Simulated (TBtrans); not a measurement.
# Conductance against thickness: layers of GaP(001), P-terminated, between Al(100) leads

Runs of layers of GaP(001), P-terminated, between Al(100) leads, by PBE in SIESTA and TBtrans, DZP basis; each point is a run of its own. To fit on one net, parts of the stack are strained in the plane by up to 3.7 %. Both spins are treated alike. The vertical scale is logarithmic.

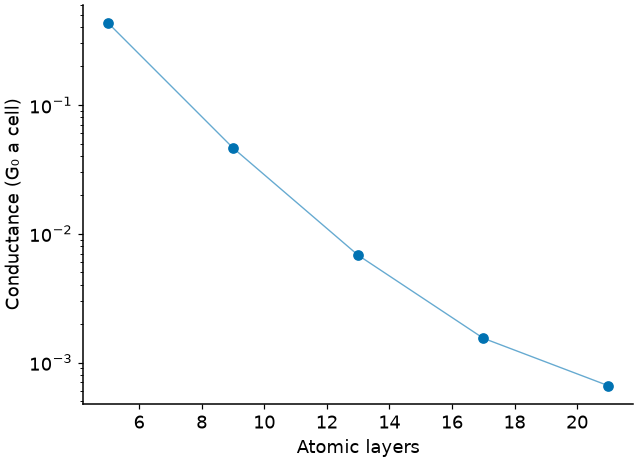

With five layers the conductance is 0.435 G₀ a cell, with 21 it is 0.000661.

```
Atomic layers  Conductance (G₀ a cell)
            5                    0.435
            9                   0.0464
           13                  0.00681
           17                  0.00154
           21                 0.000661
```

Values given without a source come from calculations.

Measured cost of this study's runs, whether or not they are used above (TBtrans, transmission, PBE, k-mesh 6×6×2, basis DZP), all on 4 MPI ranks of Arm Neoverse V2, shared host:

| formula | atoms | transverse mesh | wall time |
| --- | --- | --- | --- |
| Al26Ga2P3 | 31 | 12×12 | 2 min |
| Al26Ga4P5 | 35 | 12×12 | 2 min |
| Al26Ga6P7 | 39 | 12×12 | 2.1 min |
| Al26Ga8P9 | 43 | 12×12 | 2.1 min |
| Al26Ga10P11 | 47 | 8×8 | 61 s |

Each time is that of one step. Some steps read the files of earlier runs, which need not all be listed here.
